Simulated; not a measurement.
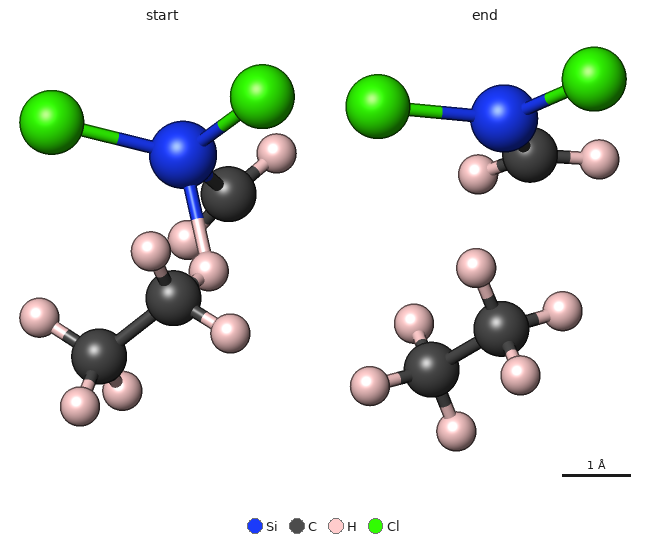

The structure of C3H8Cl2Si (started from a transition state, displaced along its imaginary mode) before (left) and after (right) a relaxation, at one scale.

Style: ball-and-stick. Shown from a free direction.

The calculation used RKS PBE0-D4/def2-TZVP. (force threshold 0.005 eV/Å; at most 200 steps)

Q: Describe what moved and what it gained.

A: Over 26 accepted moves (28 points after the start) the energy falls by 132.1 kJ/mol. Largest force component: 3.9 eV/Å at the start, 0.0015 eV/Å at the end. The line search rejected the trial steps at points 17, 22 of the run, counted from 0. The forces were under the threshold at step 15 (counted from 0), but the run went on from there. An H atom moves most after the best rigid fit: 1.20 Å. Largest moves by element: H 1.20 Å, C 0.78 Å, Si 0.61 Å, Cl 0.42 Å. Among the contacts that change: H–Si 1.807 → 3.248 Å, C–Si 2.397 → 3.610 Å, C–H 0.999 → 1.093 Å, Cl–Si 2.090 → 2.018 Å. Among the angles between lasting bonds that change: H–C–H 94.8° → 107.4°, C–Si–Cl 133.3° → 124.6°, H–C–H 116.2° → 107.9°.

The PBE0-D4/def2-TZVP run behind this (14 atoms in its input) took 60 s of wall time on one NVIDIA H100 GPU, with 2 threads (processor not recorded). The GPU was shared with other jobs. The program was a development build.
